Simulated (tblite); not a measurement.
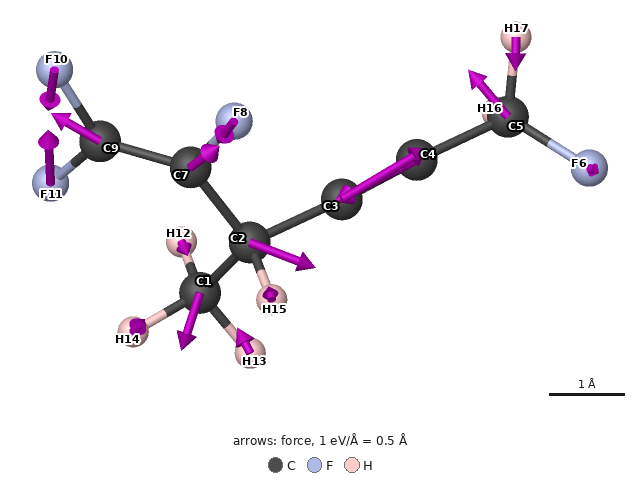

Starting geometry of C7H6F4 with the computed forces as purple arrows. The picture is a ball-and-stick view, seen at a tilt.

Method: GFN2-xTB geometry optimisation, gas phase (tblite 0.8.0). 

> Is this structure relaxed? If not, where do the atoms go?

It isn't relaxed: the largest force vector, on C atoms, is 2.81 eV/Å. The final displacements have little in common with the starting forces (cosine between the two patterns 0.13). F11 moves most after the best rigid fit: 2.19 Å. By element the largest moves are F 2.19 Å, C 0.80 Å, H 0.53 Å. Near-neighbour distances that change, for instance: C9–F10 1.370 → 1.325 Å, C2–C7 1.464 → 1.506 Å, C9–F11 1.369 → 1.328 Å, C5–H17 1.134 → 1.097 Å. Bond angles that change, for instance: F10–C9–F11 119.6° → 110.6°, C7–C9–F10 118.1° → 125.9°, F6–C5–H16 114.3° → 107.0°. Among other motions, groups turn about C2–C7 by about 70°. Over 145 geometry steps the energy falls by 0.578 eV. Cost: 0.68 s on 2 threads of AMD EPYC 9R45 96-Core Processor (shared host).
